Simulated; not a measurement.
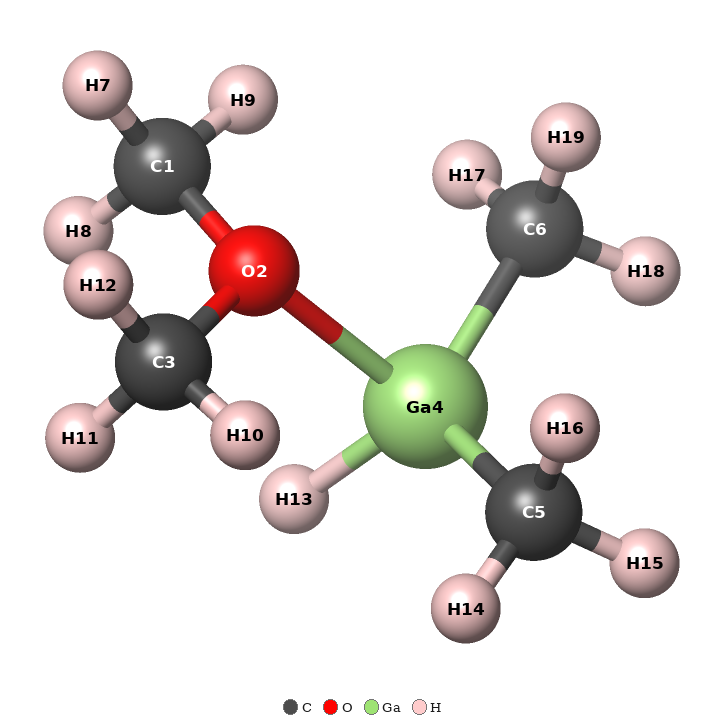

The atoms are numbered. Computed geometry: PBE-D4/def2-SVP optimisation. No frequency run is at hand to confirm it as a minimum.

What are the angles C1–O2–C3, C1–O2–Ga4, O2–C1–H8, O2–C1–H9, O2–C3–H10, O2–C3–H11, O2–Ga4–C6, O2–Ga4–H13, Ga4–C5–H16, Ga4–C6–H17, Ga4–C6–H18, C5–Ga4–C6?

| angle | degrees |
| --- | --- |
| C1–O2–C3 | 112.9 |
| C1–O2–Ga4 | 114.1 |
| O2–C1–H8 | 111.1 |
| O2–C1–H9 | 107.2 |
| O2–C3–H10 | 107.2 |
| O2–C3–H11 | 111.1 |
| O2–Ga4–C6 | 98.3 |
| O2–Ga4–H13 | 93.6 |
| Ga4–C5–H16 | 111.3 |
| Ga4–C6–H17 | 113.7 |
| Ga4–C6–H18 | 109.2 |
| C5–Ga4–C6 | 117.6 |

Run time: the run behind this (19 atoms in its input) needed 17 s of wall time on one NVIDIA H100 GPU, with 2 threads (processor not recorded). The GPU was shared, and the program was a development build.
